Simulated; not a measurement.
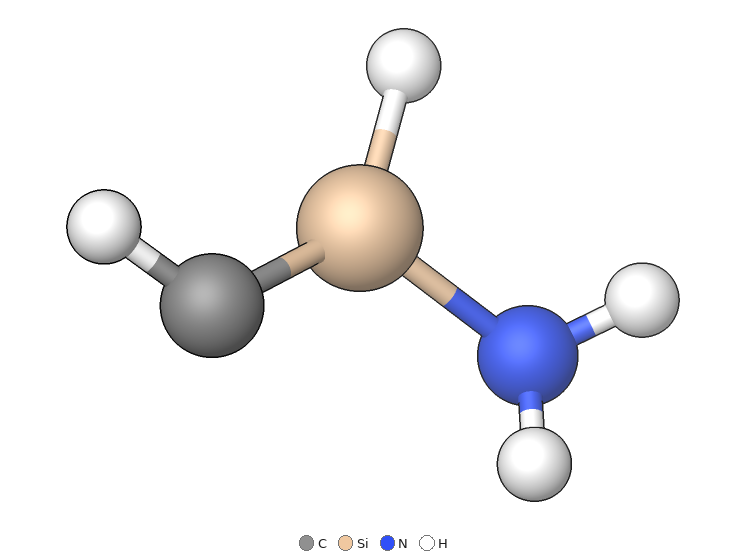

The species has charge −1 and is a spin singlet. The geometry was computed by an optimisation with PBE0-D4/def2-TZVPD. No frequency run is at hand to confirm it as a minimum. Properties computed with RKS PBE-D4/def2-TZVPPD.

Computed properties:

The species is CH4NSi(-).
- dispersion correction: −14.3 kJ/mol

The PBE-D4/def2-TZVPPD run behind this (7 atoms in its input) took 1.6 s of wall time on 2 threads of Intel Xeon 6975P-C. The host was shared with other jobs. The program was a development build.
